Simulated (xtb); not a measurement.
# Energy and gradient calculation, with input and output: Si2P2H7Cl

System: Si2P2H7Cl.
Method: GFN2-xTB (xtb 6.7.1 later snapshot).

The geometry was optimised with GFN2-xTB.

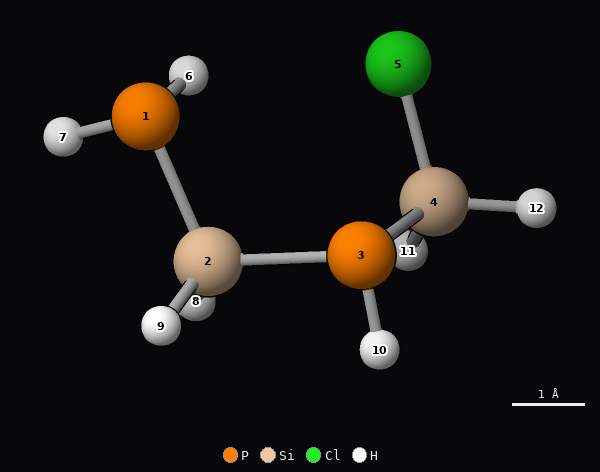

Fig. 1: The input geometry (ball-and-stick view, seen at an oblique angle; atoms are numbered from 1 in the order of the input).

Input (coord):
```
$coord
     -3.182620047311     -0.725749318163      3.602554986725  p
      0.019124028381     -2.362894648971      1.374492296747  si
      2.927091280739      0.683003713223      0.848846077921  p
      1.506527461074      2.760115080367     -2.540793466343  si
     -1.616244959870      4.676467446089     -1.505450317183  cl
     -4.194719565138      0.674934582671      1.642398769435  h
     -4.784729855769     -2.741085538292      3.156768593926  h
     -0.728149270341     -3.558392087193     -1.028313367976  h
      1.222577213588     -4.309293660074      2.938278459397  h
      4.574422235359     -0.814509754236     -0.505955272607  h
      0.806062678459      1.151410127734     -4.682193316247  h
      3.450621006305      4.566031851366     -3.300595649271  h
$end
```

File .CHRG:
```
0
```

File .UHF:
```
0
```

Run on 1 thread of Arm Neoverse V2, 24 GiB of memory available, shared host.

Run as:
```bash
xtb coord --gfn2 --acc 10 --grad | tee out.txt
```

Log:
```
* xtb version 6.7.1
   ID    Z sym.   atoms
    1   15 p      1, 3
    2   14 si     2, 4
    3   17 cl     5
    4    1 h      6-12

           -------------------------------------------------
          |                Calculation Setup                |
           -------------------------------------------------

          program call               : xtb coord --gfn2 --acc 10 --grad
          coordinate file            : coord
          omp threads                :                     1

           -------------------------------------------------
          |                 G F N 2 - x T B                 |
           -------------------------------------------------

      * Hamiltonian:
        H0-scaling (s, p, d)           1.850000    2.230000    2.230000
        zeta-weighting                 0.500000
      * Dispersion:
        s8                             2.700000
        a1                             0.520000
        a2                             5.000000
        s9                             5.000000
      * Repulsion:
        kExp                           1.500000    1.000000
        rExp                           1.000000
      * Coulomb:
        alpha                          2.000000
        third order                    shell-resolved
        anisotropic                    true
        a3                             3.000000
        a5                             4.000000
        cn-shift                       1.200000
        cn-exp                         4.000000
        max-rad                        5.000000

          ...................................................
          :                      SETUP                      :
          :.................................................:
          :  # basis functions                  57          :
          :  # atomic orbitals                  52          :
          :  # shells                           22          :
          :  # electrons                        32          :
          :  max. iterations                   250          :
          :  Hamiltonian                  GFN2-xTB          :
          :  restarted?                      false          :
          :  GBSA solvation                  false          :
          :  PC potential                    false          :
          :  electronic temp.          300.0000000     K    :
          :  accuracy                   10.0000000          :
          :  -> integral cutoff          0.2000000E+02      :
          :  -> integral neglect         0.1000000E-06      :
          :  -> SCF convergence          0.1000000E-04 Eh   :
          :  -> wf. convergence          0.1000000E-02 e    :
          :  Broyden damping             0.4000000          :
          :  net charge                          0          :
          :  unpaired electrons                  0          :
          ...................................................

 iter      E             dE          RMSdq      gap      omega  full diag
   1    -16.5247708 -0.165248E+02  0.851E+00    4.52       0.0  T
   2    -16.7340679 -0.209297E+00  0.323E+00    4.06       1.0  T
   3    -16.7506398 -0.165719E-01  0.265E+00    4.34       1.0  T
   4    -16.7565087 -0.586893E-02  0.101E+00    4.21       1.0  T
   5    -16.7559497  0.558989E-03  0.845E-01    4.29       1.0  T
   6    -16.7570195 -0.106973E-02  0.290E-01    4.23       1.0  T
   7    -16.7570206 -0.113225E-05  0.112E-01    4.24       1.0  T
   8    -16.7570551 -0.344938E-04  0.637E-02    4.24       1.0  T
   9    -16.7570603 -0.516013E-05  0.312E-02    4.23       1.0  T
  10    -16.7570618 -0.159920E-05  0.226E-02    4.23       1.3  T
  11    -16.7570629 -0.109248E-05  0.128E-02    4.24       2.3  T
  12    -16.7570635 -0.582991E-06  0.684E-03    4.24       4.2  T
  13    -16.7570637 -0.185813E-06  0.275E-03    4.24      10.5  T

   *** convergence criteria satisfied after 13 iterations ***

         #    Occupation            Energy/Eh            Energy/eV
      -------------------------------------------------------------
         1        2.0000           -1.0686667             -29.0799
       ...           ...                  ...                  ...
        10        2.0000           -0.4605755             -12.5329
        11        2.0000           -0.4499853             -12.2447
        12        2.0000           -0.4414624             -12.0128
        13        2.0000           -0.4378153             -11.9136
        14        2.0000           -0.4109901             -11.1836
        15        2.0000           -0.3950566             -10.7500
        16        2.0000           -0.3852661             -10.4836 (HOMO)
        17                         -0.2296229              -6.2484 (LUMO)
        18                         -0.2270317              -6.1778
        19                         -0.2179499              -5.9307
        20                         -0.2110435              -5.7428
        21                         -0.2060189              -5.6061
       ...                                ...                  ...
        52                          1.2637285              34.3878
      -------------------------------------------------------------
                  HL-Gap            0.1556432 Eh            4.2353 eV
             Fermi-level           -0.3074445 Eh           -8.3660 eV

 SCC (total)                   0 d,  0 h,  0 min,  0.010 sec
 SCC setup                      ...        0 min,  0.000 sec (  0.622%)
 Dispersion                     ...        0 min,  0.000 sec (  0.307%)
 classical contributions        ...        0 min,  0.000 sec (  0.064%)
 integral evaluation            ...        0 min,  0.001 sec ( 13.896%)
 iterations                     ...        0 min,  0.006 sec ( 58.896%)
 molecular gradient             ...        0 min,  0.003 sec ( 25.542%)
 printout                       ...        0 min,  0.000 sec (  0.582%)

         :::::::::::::::::::::::::::::::::::::::::::::::::::::
         ::                     SUMMARY                     ::
         :::::::::::::::::::::::::::::::::::::::::::::::::::::
         :: total energy             -16.661477199454 Eh    ::
         :: gradient norm              0.000069472316 Eh/a0 ::
         :: HOMO-LUMO gap              4.235266784955 eV    ::
         ::.................................................::
         :: SCC energy               -16.757028489262 Eh    ::
         :: -> isotropic ES            0.035684208836 Eh    ::
         :: -> anisotropic ES         -0.002260917855 Eh    ::
         :: -> anisotropic XC          0.001875171683 Eh    ::
         :: -> dispersion             -0.012153476675 Eh    ::
         :: repulsion energy           0.095551289808 Eh    ::
         :: add. restraining           0.000000000000 Eh    ::
         :: total charge               0.000000000000 e     ::
         :::::::::::::::::::::::::::::::::::::::::::::::::::::

           -------------------------------------------------
          |                Property Printout                |
           -------------------------------------------------

    * Orbital Energies and Occupations

         #    Occupation            Energy/Eh            Energy/eV
      -------------------------------------------------------------
         1        2.0000           -1.0686667             -29.0799
       ...           ...                  ...                  ...
         4        2.0000           -0.6477216             -17.6254
         5        2.0000           -0.6117245             -16.6459
         6        2.0000           -0.4778277             -13.0024
         7        2.0000           -0.4750583             -12.9270
         8        2.0000           -0.4709469             -12.8151
         9        2.0000           -0.4636759             -12.6173
        10        2.0000           -0.4605755             -12.5329
        11        2.0000           -0.4499853             -12.2447
        12        2.0000           -0.4414624             -12.0128
        13        2.0000           -0.4378153             -11.9136
        14        2.0000           -0.4109901             -11.1836
        15        2.0000           -0.3950566             -10.7500
        16        2.0000           -0.3852661             -10.4836 (HOMO)
        17                         -0.2296229              -6.2484 (LUMO)
        18                         -0.2270317              -6.1778
        19                         -0.2179499              -5.9307
        20                         -0.2110435              -5.7428
        21                         -0.2060189              -5.6061
        22                         -0.1940222              -5.2796
        23                         -0.1849809              -5.0336
        24                         -0.1626516              -4.4260
        25                         -0.1408015              -3.8314
        26                         -0.1234502              -3.3593
        27                         -0.0917686              -2.4972
       ...                                ...                  ...
        52                          1.2637285              34.3878
      -------------------------------------------------------------
                  HL-Gap            0.1556432 Eh            4.2353 eV
             Fermi-level           -0.3074445 Eh           -8.3660 eV

     #   Z          covCN         q      C6AA      α(0)
     1  15          2.889    -0.229   170.920    23.492
     2  14          3.691     0.466    98.063    18.968
     3  15          2.846    -0.356   177.279    23.929
     4  14          3.573     0.492    98.750    19.113
     5  17          0.810    -0.240   106.656    15.799
     6   1          0.977     0.051     2.297     2.368
     7   1          0.977     0.023     2.681     2.558
     8   1          0.915    -0.049     4.068     3.155
     9   1          0.917    -0.060     4.344     3.260
    10   1          0.977     0.000     3.044     2.727
    11   1          0.918    -0.050     4.094     3.165
    12   1          0.919    -0.049     4.076     3.158

 Mol. C6AA /au·bohr⁶  :       4806.665176
 Mol. C8AA /au·bohr⁸  :     225234.610603
 Mol. α(0) /au        :        121.691404

Wiberg/Mayer (AO) data.
largest (>0.10) Wiberg bond orders for each atom

 ---------------------------------------------------------------------------
     #   Z sym  total        # sym  WBO       # sym  WBO       # sym  WBO
 ---------------------------------------------------------------------------
     1  15      3.086 --     7      0.981     2      0.976     6      0.968
     2  14      3.693 --     1      0.976     3      0.919     9      0.864
                             8      0.856
     3  15      3.154 --    10      0.980     4      0.963     2      0.919
     4  14      3.870 --     5      1.113     3      0.963    12      0.873
                            11      0.868
     5  17      1.223 --     4      1.113
     6   1      0.997 --     1      0.968
     7   1      0.999 --     1      0.981
     8   1      0.998 --     2      0.856
     9   1      0.996 --     2      0.864
    10   1      1.000 --     3      0.980
    11   1      0.997 --     4      0.868
    12   1      0.997 --     4      0.873
 ---------------------------------------------------------------------------

Topologies differ in total number of bonds
Writing topology from bond orders to xtbtopo.mol

molecular dipole:
                 x           y           z       tot (Debye)
 q only:        0.253      -0.822      -0.946
   full:        0.221      -0.771      -1.050       3.359
molecular quadrupole (traceless):
                xx          xy          yy          xz          yz          zz
 q only:       -2.492       3.183       1.043      -1.380      -2.148       1.450
  q+dip:       -1.014       4.042       1.071      -0.597      -0.906      -0.057
   full:        0.580       3.269       1.368      -1.685      -2.398      -1.948

           -------------------------------------------------
          | TOTAL ENERGY              -16.661477199454 Eh   |
          | GRADIENT NORM               0.000069472316 Eh/α |
          | HOMO-LUMO GAP               4.235266784955 eV   |
           -------------------------------------------------

------------------------------------------------------------------------
------------------------------------------------------------------------
 total:
 *  cpu-time:     0 d,  0 h,  0 min,  0.017 sec
 * ratio c/w:     1.000 speedup
 SCF:
 *  cpu-time:     0 d,  0 h,  0 min,  0.010 sec
 * ratio c/w:     1.000 speedup
```

Standard error:
```
normal termination of xtb
```

Results in brief:

- outcome: converged
- electrons treated: 32
- total energy: −16.661477 hartree
- dispersion energy: −0.012153 hartree
- basis functions: 57
- largest force: 0.002 eV/Å
- HOMO: −10.48 eV
- LUMO: −6.25 eV
- dipole moment: 3.36 D
- peak memory: 0.073 GiB

Settings chosen away from the usual ones: method = gfn2-xtb; task = gradient; x = {"accuracy": 10}; geo = {"prev": "A"}. These settings are looser than, or depart from, a standard set-up, so the numbers are not reference values for this system.
